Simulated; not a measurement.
# ZrSiBO4 (element-swapped structure): how the settings move a single-point run, part 2 of 2

Question: which choices in the input matter for ZrSiBO4 (element-swapped structure)?

Reference level DFT PBE, plane waves, PAW, scalar-relativistic, no spin polarisation. The steps go on from the part before.

**6. Variant: scf.algorithm density_mixing, xc rpbe, ecutwfc 51.4 Ry**

input.yaml

```yaml
crystal:
  lattice:
    - [0.0, 4.513191, 0.0]
    - [4.513191, 0.0, 0.0]
    - [2.256595, 2.256595, -3.492899]
  atoms:
    - { symbol: Zr, position: [0.5, 0.5, 0.0] }
    - { symbol: B, position: [0.75, 0.25, 0.5] }
    - { symbol: O, position: [0.283, 0.3984, 0.743] }
    - { symbol: O, position: [0.6016, 0.026, 0.257] }
    - { symbol: O, position: [0.974, 0.8586, 0.743] }
    - { symbol: O, position: [0.1414, 0.717, 0.257] }
    - { symbol: Si, position: [0.0, 0.0, 0.0] }
  symmetry: { tolerance: 0.0003 }
kpoints:
  mp_grid: { grid: [5, 5, 5], shift: [0, 0, 0] }
magnetization:
  spin_polarized: false
scf:
  occupations: { method: fermi_dirac }
  algorithm: density_mixing
hamiltonian:
  pseudopotentials: { kind: paw }
  xc: rpbe
basis:
  ecutwfc: "51.4 Ry"
output:
  forces: true
  stress: true
  eigenvalues: true
```

Run with:

```
$ dft run input.yaml --threads 1 --pin off --max-ram 2560MiB --backend cpu --events-out ev --progress --plain --runs-dir out
```

What it wrote:

```text
Warning: RAYON_NUM_THREADS=1 ignored (pool sized by the plan → 1); use --threads N
Engine: dft, aarch64-unknown-linux-gnu
Pseudopotentials: kind: paw
Pseudopotential: Zr, paw, valence charge 12, recommended cutoff 420 eV (normal), Zr.paw
Pseudopotential: B, paw, valence charge 3, recommended cutoff 420 eV (normal), B.paw
Pseudopotential: O, paw, valence charge 6, recommended cutoff 420 eV (normal), O.paw
Pseudopotential: Si, paw, valence charge 4, recommended cutoff 420 eV (normal), Si.paw
Functional definition: RPBE
  parameter kappa = 0.804
  parameter beta = 0.06672455060314922
  exchange = rpbe_x(kappa = kappa, mu = beta*pi^2/3)
  correlation = pbe_c(beta = beta)
Crystal: 7 atoms, lattice volume = 71.146 Å³
Basis set: ecut = 699.3326265218916 eV, 2943 PW (Γ), exchange–correlation on 80×80×90 points (8 copies of the dense FFT grid, shifted against one another)
Bands: 29, of which v1, the nominal top of the filled ones, is band 22 counted from 1 (21 counted from 0)
Symmetry: 4 space group operations
Space group: I-4 (ITA 82), of the structure as read, at distance tolerance 1.2e-3 Å
k-points: 21 of 125 (time reversal used)
Non-local potential: Zr, projectors of the file, l = 0: 3, l = 1: 2, l = 2: 2, l = 3: 2
Non-local potential: B, projectors of the file, l = 0: 2, l = 1: 2, l = 2: 1
Non-local potential: O, projectors of the file, l = 0: 2, l = 1: 2, l = 2: 1
Non-local potential: Si, projectors of the file, l = 0: 2, l = 1: 2, l = 2: 2
PAW form: soft (Blöchl's): semilocal exchange-correlation on the pseudo side does not see the compensation charge
PAW frozen core: Zr, regenerated for the run's functional, and the local potential with it (the file was generated under x = pbe(κ = 0.804, μ = 0.2195149727645171), c = pbe(β = 0.06672455060314922))
PAW frozen core: B, regenerated for the run's functional, and the local potential with it (the file was generated under x = pbe(κ = 0.804, μ = 0.2195149727645171), c = pbe(β = 0.06672455060314922))
PAW frozen core: O, regenerated for the run's functional, and the local potential with it (the file was generated under x = pbe(κ = 0.804, μ = 0.2195149727645171), c = pbe(β = 0.06672455060314922))
PAW frozen core: Si, regenerated for the run's functional, and the local potential with it (the file was generated under x = pbe(κ = 0.804, μ = 0.2195149727645171), c = pbe(β = 0.06672455060314922))
PAW one-centre angular grid: Zr, 590 points (default); XC on 64 Gauss nodes
PAW one-centre angular grid: B, 110 points (default); XC on 64 Gauss nodes
PAW one-centre angular grid: O, 110 points (default); XC on 64 Gauss nodes
PAW one-centre angular grid: Si, 110 points (default); XC on 64 Gauss nodes
Initial density: superposition of atomic densities (neutral atoms: chi_scale 0, normalization atom), corrected by the library's trained network
Initial wavefunctions: pseudopotential atomic-orbital guess
Functional: x = rpbe, c = pbe(β = 0.06672455060314922)
SCF iter   1: F=—  HF=-7262.004795 eV  |F-HF|=—  |Δ(HF+E_count)|=         —  Δρ=1.38e-2  dr2=1.44e-1  ethr=1.77e-3  ⟨swp⟩=5.3  Hψ=2808  notcnv=0
preconditioner: auto → Kerker (q_TF=auto, 2.509 Å⁻¹)  [metal: Δε(μ)=0.090 eV  Ē_g=11.798 eV  σ=0.100 eV  W_gap=0.21  n_scr=14 (ndim 8)  ℏωp=26.0 eV  f_vac=0.000  D(μ)=3.39/eV (n_scr^D=26)]
SCF iter   2: F=—  HF=-7261.978002 eV  |F-HF|=—  |Δ(HF+E_count)|=   2.68e-2  Δρ=5.36e-3  dr2=1.15e-2  ethr=3.36e-4  ⟨swp⟩=2.9  Hψ=1215  notcnv=0
SCF iter   3: F=—  HF=-7261.977597 eV  |F-HF|=—  |Δ(HF+E_count)|=   4.05e-4  Δρ=2.71e-3  dr2=4.18e-3  ethr=2.66e-5  ⟨swp⟩=1.0  Hψ=609  notcnv=0
SCF iter   4: F=—  HF=-7261.977558 eV  |F-HF|=—  |Δ(HF+E_count)|=   3.94e-5  Δρ=4.28e-4  dr2=1.07e-4  ethr=9.72e-6  ⟨swp⟩=3.0  Hψ=974  notcnv=0
SCF iter   5: F=—  HF=-7261.977605 eV  |F-HF|=—  |Δ(HF+E_count)|=   4.75e-5  Δρ=9.64e-5  dr2=7.86e-6  ethr=2.48e-7  ⟨swp⟩=2.2  Hψ=934  notcnv=0
SCF iter   6: F=—  HF=-7261.977691 eV  |F-HF|=—  |Δ(HF+E_count)|=   8.57e-5  Δρ=2.62e-5  dr2=4.72e-7  ethr=1.83e-8  ⟨swp⟩=2.0  Hψ=893  notcnv=0
SCF iter   7: F=-7261.977691 eV  HF=-7261.977691 eV  |F-HF|=2.42e-8  |Δ(HF+E_count)|=   4.17e-7  Δρ=7.17e-6  dr2=3.89e-8  ethr=2.33e-10  ⟨swp⟩=5.0  Hψ=2569  notcnv=0
SCF 1 converged in 7 iterations: F = -7261.977691 eV  dr2 = 3.89e-8
SCF converged after 7 iterations
Free energy (F): -7261.977691 eV
Harris-Foulkes:  -7261.977691 eV  (|F-HF|=2.42e-8)
Internal energy: -7261.870448 eV  (E = F + TS)
E sigma→0 (E₀):  -7261.924069 eV
Entropy (-TS):   -0.107244 eV (-15.321 meV/atom)
Fermi energy:    12.183836 eV
--- Per-component energies (eV) ---
  E_band       = -78.463890
  E_kinetic    = 1128.510816
  E_local      = -1971.118742  (includes V_loc(G=0)·N_el)
  E_nonlocal   = 305.649443
  E_hartree    = 668.964836
  E_xc         = -547.670919
  E_vxc        = -655.582479  (∫ρ·V_xc dr)
  E_paw        = -4192.921871  (= ΣΔE_a)
  E_vpaw       = -223.854562  (= ΣTr[D̂ρ^β])
  E_aug_tail   = 0.000961  (compensation charges beyond the density's cutoff)
  E_ewald      = -2653.089181
  E_core_change = -0.195791  (= ΣΔE_core)
  E_smearing   = -0.107244  (= −TS)
  E_closure    = 0.000000  (closes the sum)
  Σ components = -7261.977691   (vs F -7261.977691, Δ=0.00e0)
--- Forces (eV/Å), atoms counted from 1 ---
  atom   1  Zr     0.00000000     0.00000000     0.00000000
  atom   2  B     -0.00000000    -0.00000000    -0.00000000
  atom   3  O     -1.43619995    -0.01111692    -0.86796083
  atom   4  O     -0.01111680     1.43619995     0.86796083
  atom   5  O      1.43619983     0.01111680    -0.86796103
  atom   6  O      0.01111692    -1.43619983     0.86796103
  atom   7  Si    -0.00000000    -0.00000000     0.00000000
  max |Σ_I F_I| component: 2.36e-16 eV/Å
--- Stress (GPa, compression-positive) ---
       19.693304      -0.000004      -0.000000
        0.000004      19.693304      -0.000000
       -0.000000      -0.000000      16.336162
  P = ⅓ Tr σ = 18.5743 GPa (185.743 kbar)
--- Band table (eV; the first three rows and the last of 21) ---
  k-point 0: bands = ["-38.7994", "-16.9703", "-16.9703", "-16.9527", "-10.2527", "-7.9572", "-7.9507", "-7.9507", "2.6860", "3.7843", "4.0060", "4.0060", "4.4796", "4.7887", "5.5525", "7.0963", "7.0963", "8.0365", "8.0365", "8.1552", "9.4757", "12.1711", "13.5612", "13.5612", "14.1104", "14.3029", "16.0607", "16.5715", "16.5715"]
  k-point 1: bands = ["-38.7989", "-16.9788", "-16.9788", "-16.9750", "-10.0461", "-8.1507", "-7.9443", "-7.9443", "2.5427", "3.1584", "4.3673", "4.3673", "4.6319", "5.1522", "6.2833", "6.8132", "6.8132", "7.1998", "8.1040", "8.1040", "10.2537", "12.0550", "13.0930", "13.0930", "13.7010", "14.2950", "16.5977", "16.5977", "16.6311"]
  k-point 2: bands = ["-38.7982", "-17.0096", "-16.9927", "-16.9927", "-9.5935", "-8.5806", "-7.9333", "-7.9333", "2.4313", "2.7254", "4.6684", "5.0753", "5.0753", "5.3227", "6.0926", "6.5101", "6.5101", "7.5358", "7.9584", "7.9584", "10.9665", "12.3262", "12.3262", "12.5790", "12.8247", "14.0658", "16.5733", "16.5733", "16.6207"]
  k-point 20: bands = ["-38.7977", "-17.0296", "-16.9960", "-16.9732", "-9.4839", "-8.5403", "-8.1196", "-7.9607", "2.4969", "2.6389", "4.0563", "4.8570", "5.0097", "6.0095", "6.2172", "6.4075", "7.0759", "7.2260", "7.7302", "8.3617", "10.6492", "12.0595", "12.7221", "13.7186", "14.3793", "14.6125", "15.3924", "15.7395", "17.0770"]
```

Wall time 8.1 s (1 thread of Arm Neoverse V1, shared host); peak memory 0.39 GiB.

After a change of functional the difference of the totals has no physical meaning; the pressure goes from 14.3 to 18.6 GPa and the largest force goes from 1.74 to 1.68 eV/Å. The cutoff changed too. Cost: 8.1 s against 4.9 s.

**7. Comparison**

What follows sums up all 2 parts.

| run | ending | energy change | pressure (GPa) | gap (eV) | force (eV/Å) | cycles | time |
| --- | --- | --- | --- | --- | --- | --- | --- |
| reference | converged | 0 | 14.3 | 0.00 | 1.74 | 7 | 4.9 s |
| 1: symmetry.detect false, occupations.method gaussian, occupations.width 0.2, hubbard.sites [{species: Zr, l: d, u_eff: 4.0}], hubbard.double_counting fll, tolerance left out | converged | +477.8 meV/atom (σ→0) (U changed: no physical gain or loss) | 16.4 | 0.00 | 1.80 | 10 | 21 s |
| 2: mixing.algorithm broyden, mixing.beta 0.1, ecutwfc 700 eV | converged | -3.8 meV/atom | 14.3 | 0.00 | 1.74 | 11 | 12 s |
| 3: lower_state_search off, xc_grid 3 | converged | 0.0 meV/atom | 14.3 | 0.00 | 1.74 | 7 | 5 s |
| 4: scf.algorithm density_mixing, xc rpbe, ecutwfc 51.4 Ry | converged | not comparable | 18.6 | 0.00 | 1.68 | 7 | 8.1 s |

Times don't compare one to one where runs were asked for different outputs or read a saved state (see the inputs); cycles may leave out searches for a lower state.

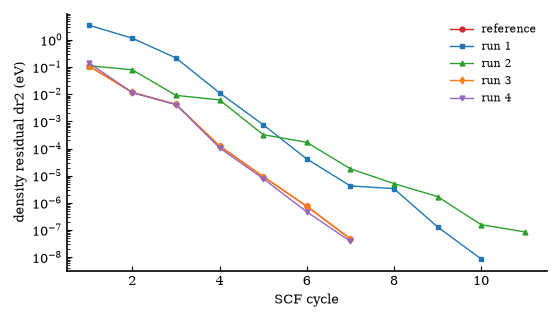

Residual by cycle in the longest SCF loop of each run; runs are numbered as in the table.

What this shows: Of the converged runs whose energies compare with the reference's, «mixing.algorithm broyden, mixing.beta 0.1, ecutwfc 700 eV» moves the energy most (-3.8 meV/atom). A changed U is a change of model: its shifts are not errors of convergence. The structure is not at rest: the sound run finds 14 GPa, so these are no properties of the relaxed crystal. 

The reference has limits of its own: it is run without spin, though an odd electron count or open d shells could carry moments; its mesh is coarse for a cell with so small a gap or none; the structure is made up and not relaxed.
